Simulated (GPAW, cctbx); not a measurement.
## (GaP)3(AlP)3: deformation density and structure factors from DFT

Question: by how much does bonding change the X-ray structure factors of (GaP)3(AlP)3, and what does a routine refinement make of it?

The cell is a (GaP)3(AlP)3 superlattice along [001] of the zinc-blende type, started at the mean lattice constant and relaxed freely, with no substrate. All numbers below are calculated.

**1. Relax the structure**

The density hangs on the geometry, so cell and atoms are relaxed first, with the symmetry held. The cutoff is set higher than for the density because stress converges slowly with plane waves.

Settings: GPAW 26.7.0, PBE, 570 eV, 6×6×2 k-points (along the axes of the calculation cell), Fermi–Dirac width 0.05 eV, BFGS to 0.03 eV/Å.

```text
cell
1.0
     3.896158364    0.000000000    0.000000000
     0.000000000    3.896158364    0.000000000
     0.000000000    0.000000000   16.530000000
Ga P Al
3 6 3
Direct
0.000000000 0.000000000 0.833333333
0.500000000 0.500000000 0.000000000
0.000000000 0.000000000 0.166666667
0.500000000 0.000000000 0.916666667
0.000000000 0.500000000 0.083333333
0.500000000 0.000000000 0.250000000
0.000000000 0.500000000 0.416666667
0.500000000 0.000000000 0.583333333
0.000000000 0.500000000 0.750000000
0.500000000 0.500000000 0.333333333
0.000000000 0.000000000 0.500000000
0.500000000 0.500000000 0.666666667
```

```console
$ OMP_NUM_THREADS=1 mpirun -n 4 gpaw python run.py > gpaw.log
```

```text
BFGS:    0      -58.175851        0.220066
BFGS:    1      -58.177631        0.173670
BFGS:    2      -58.181796        0.091740
BFGS:    3      -58.182598        0.088597
BFGS:    4      -58.186602        0.074362
BFGS:    5      -58.187127        0.069913
BFGS:    6      -58.187784        0.045274
BFGS:    7      -58.188000        0.023506
cell  3.9104 3.9104 16.5769  90.00 90.00 90.00
volume 253.484 A^3, largest force 0.023 eV/A, largest stress 0.10 GPa
```

After 7 steps the volume has changed by +1.0 % and the energy by -0.012 eV; the largest stress left is 0.10 GPa. It took 3.9 min on 4 cores of Arm Neoverse V1 (shared host), peak memory 1.5 GiB.

Relaxed structure: P-4m2 (no. 115), a = 3.9104 Å, b = 3.9104 Å, c = 16.5769 Å, α = 90.00°, β = 90.00°, γ = 90.00°.

```csv
atom,mult.,x,y,z
Ga1,2,0,0,0.8324
Ga2,1,1/2,1/2,0
P1,2,1/2,0,0.9163
P2,2,1/2,0,0.2518
P3,2,0,1/2,0.4170
Al1,2,1/2,1/2,0.3342
Al2,1,0,0,1/2
```

**2. Density and charge transfer**

X-rays see the whole electron density, so the PAW density is rebuilt with its core regions. Subtracting spherical free atoms from the same code cancels the cores and leaves the deformation density Δρ, the part due to bonding.

Settings: PBE, 450 eV, 7×7×2 k-points (along the axes of the calculation cell), Fermi–Dirac width 0.05 eV; primitive cell of 12 atoms.

```console
$ OMP_NUM_THREADS=1 mpirun -n 4 gpaw python run.py > gpaw.log
```

```text
|iter:   1|       0s |  -59.535726 | -0.26 |       |
|iter:   2|       2s |  -59.253928 | -1.97 | -0.80 |
|iter:   3|       3s |  -58.919777 | -1.46 | -0.84 |
...
|iter:   9|      13s |  -58.198872c| -5.85 | -3.16 |
|iter:  10|      15s |  -58.198871c| -6.96 | -3.80 |
|iter:  11|      17s |  -58.198871c| -7.59c| -4.31c|
```

```text
grid (40, 40, 168)  electrons 222.000  moved by bonding 3.158 e
deformation density beyond 0.5 A of the nuclei: max 0.178, min -0.086 e/A^3
atom        x       y       z   Voronoi charge  moment
Ga1    0.0000  0.0000  0.8324      0.199       0.00
Ga2    0.5000  0.5000  0.0000      0.189       0.00
Ga3    0.0000  0.0000  0.1676      0.199       0.00
P 4    0.5000  0.0000  0.9163     -0.189       0.00
P 5    0.0000  0.5000  0.0837     -0.189       0.00
P 6    0.5000  0.0000  0.2518     -0.218       0.00
P 7    0.0000  0.5000  0.4170     -0.247       0.00
P 8    0.5000  0.0000  0.5830     -0.247       0.00
P 9    0.0000  0.5000  0.7482     -0.218       0.00
Al10   0.5000  0.5000  0.3342      0.237       0.00
Al11   0.0000  0.0000  0.5000      0.248       0.00
Al12   0.5000  0.5000  0.6658      0.237       0.00
mean inner potential of superposed free atoms 13.578 V
total magnetic moment 0.000 muB
```

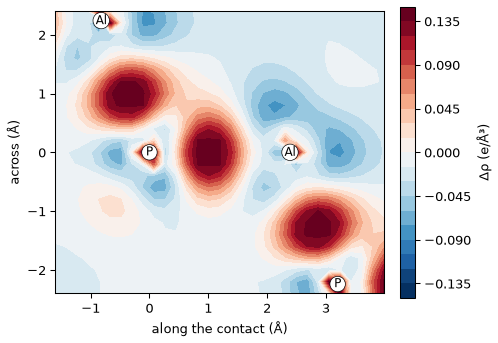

Deformation density in a plane through the shortest contact of the P atom at the origin; red gains electrons, blue loses them.

P gains most (-0.22 e) and Al loses most (+0.24 e), in averages over each element's sites, as electronegativity suggests. Such charges fall far short of formal ones, since overlapping free atoms already put density on their neighbours. Along the shortest contact from the P atom at the map's origin, P–Al at 2.39 Å, Δρ is +0.16 e/Å³ at the midpoint and highest, +0.18, 0.96 Å from P (points within 0.5 Å of a nucleus left out): a bond charge, the mark of covalency, pulled towards P. At the midpoints of other shortest contacts it is +0.13 (Ga–P, 2.40 Å) e/Å³. Point values carry grid noise of about 0.01 e/Å³. The run needed 11 iterations, 25 s.

**3. Structure factors**

The Fourier components of Δρ, added to those of the free atoms, give the static X-ray structure factors; the Mott–Bethe relation turns them into the Fourier components V of the potential that fast electrons feel.

```text
static structure factors of the conventional cell: F in electrons, V (Mott-Bethe) in volts
   h  k  l      d  |F| table  |F| free   |F| DFT   change   |V| free  |V| DFT  change %
   0  0  1 16.5769    35.074    35.081    35.069   -0.013     0.425    0.489     15.0
   0  0  2  8.2884     0.368     0.368     0.369    0.002     0.006    0.004        -
   0  0  3  5.5256    17.038    17.019    16.986   -0.033     0.217    0.235      8.5
   0  0  4  4.1442     0.663     0.663     0.663   -0.000     0.009    0.009        -
   1  0  0  3.9104    17.072    17.067    17.032   -0.035     0.258    0.268      3.7
   1  0  1  3.8059     0.174     0.174     0.173   -0.001     0.003    0.003        -
   1  0  2  3.5366    34.450    34.446    34.413   -0.033     0.549    0.558      1.5
   0  0  5  3.3154    33.642    33.637    33.605   -0.032     0.500    0.506      1.3
   1  0  3  3.1920   129.062   129.239   130.152    0.913     5.707    5.508     -3.5
   1  0  4  2.8441    31.108    31.083    31.106    0.023     0.473    0.468     -1.0
   1  1  0  2.7651    40.541    40.442    39.702   -0.741     0.215    0.318     47.6
   0  0  6  2.7628    40.550    40.451    39.720   -0.731     0.217    0.318     46.6
   1  1  1  2.7274    32.136    32.102    32.138    0.037     0.520    0.515     -0.9
   1  1  2  2.6230     0.317     0.317     0.318    0.001     0.005    0.005        -
```

The largest X-ray change is +0.91 e on 103, 0.7 % of |F|. For electrons V goes as (Z − F)/g², so a change of F counts against Z − F, which is small at low angle and wherever the atoms' terms cancel: |V| of 110 moves by +47.6 % (0.21 to 0.32 V) against -1.8 % in |F|. The last three rows still change by up to 0.73 e; the table stops while the angles are still low. The tabulated Hartree–Fock atoms differ from the free DFT atoms by up to 0.18 e, so the choice of reference atom matters too.

**4. Refining ordinary atoms against data with bonding**

Routine crystallography fits spherical atoms. To see the bias, intensities are simulated from tabulated atoms plus the DFT change ΔF, so that bonding alone can misfit (8506 reflections of the full sphere, merged to the counts below, to 0.5 Å, 1 % proportional noise plus counting noise, assumed isotropic U as listed, Δρ smeared by the mean U) and refined with cctbx over different ranges.

| range | data | R1 | GooF | U Ga1 (true 0.0058) | U Ga2 (true 0.0058) | U P1 (true 0.0073) | U P2 (true 0.0073) | largest shift (Å) | Δρ max, min (e/Å³) |
| --- | --- | --- | --- | --- | --- | --- | --- | --- | --- |
| all data | 1276 | 0.0079 | 1.00 | 0.0058 | 0.0058 | 0.0073 | 0.0073 | 0.0002 | 0.26, -0.40 |
| low resolution, d > 0.84 | 308 | 0.0059 | 1.14 | 0.0057 | 0.0056 | 0.0072 | 0.0073 | 0.0005 | 0.11, -0.12 |
| high order, d < 0.75 | 860 | 0.0096 | 0.96 | 0.0058 | 0.0059 | 0.0073 | 0.0074 | 0.0000 | 0.18, -0.32 |
| occupancies free, d > 0.7 | 500 | 0.0061 | 1.07 | 0.0058 | 0.0057 | 0.0073 | 0.0072 | 0.0003 | 0.12, -0.21 |

With all data GooF is 1.00, so at this noise the bonding hardly shows; the top residual peak lies 1.55 Å from Ga and 1.96 Å from P. No U is off by more than 3 s.u. at low resolution. With Ga1 held at 1 and the scale free, the other occupancies refine to Ga2 1.000(0.001), P1 1.001(0.003), P2 1.000(0.003) and P3 1.000(0.003), within three s.u. of full.

**5. Answer**

Bonding moves 3.16 e in the primitive cell of (GaP)3(AlP)3 and changes the structure factors of the conventional cell in the table above by at most 0.91 e (103, 0.7 %), and among reflections above 2 % of the strongest by up to 1.8 % (110). The shortest bond, P–Al, has Δρ = +0.16 e/Å³ at its midpoint, a covalent bond charge. With all data GooF is 1.00, so at this noise the bonding hardly shows. Limits: static density, frozen cores, no spin–orbit coupling.

[Outputs are excerpts: Python notices, other lines and further rows are left out; steps that failed or that the build refused (PBEsol, TPSS) are not shown.]

[Logs are printed without paths, hosts, clocks, repeated set-up lines and the standing remarks that a program may print on its own settings, such as how far it seeks lower states.]
